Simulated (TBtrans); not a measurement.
# Conductance against thickness: layers of CaO(001) between Nb(100) leads

Runs of layers of CaO(001) between Nb(100) leads, by LDA in SIESTA and TBtrans, DZP basis; each point is a run of its own. The atoms stand where they were built, without relaxation. Both spins are treated alike. The vertical scale is logarithmic.

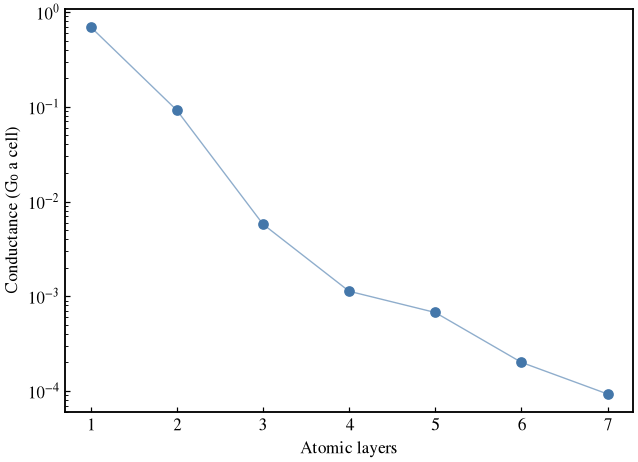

With one layer the conductance is 0.697 G₀ a cell, with seven it is 9.28 × 10⁻⁵.

Unless a measurement is named, the values are calculated.

Measured cost of this study's runs, whether or not they are used above (TBtrans, transmission, LDA, k-mesh 8×8×2, basis DZP, transverse mesh 16×16), all on 4 MPI ranks of Arm Neoverse V2, shared host:

| formula | atoms | wall time |
| --- | --- | --- |
| CaNb13O | 15 | 74 s |
| CaNb6O | 16 | 74 s |
| Ca3Nb13O3 | 19 | 77 s |
| CaNb3O | 20 | 79 s |
| Ca5Nb13O5 | 23 | 80 s |
| CaNb2O | 24 | 80 s |
| Ca7Nb13O7 | 27 | 81 s |

Each time is that of one step. Some steps read the files of earlier runs, which need not all be listed here.
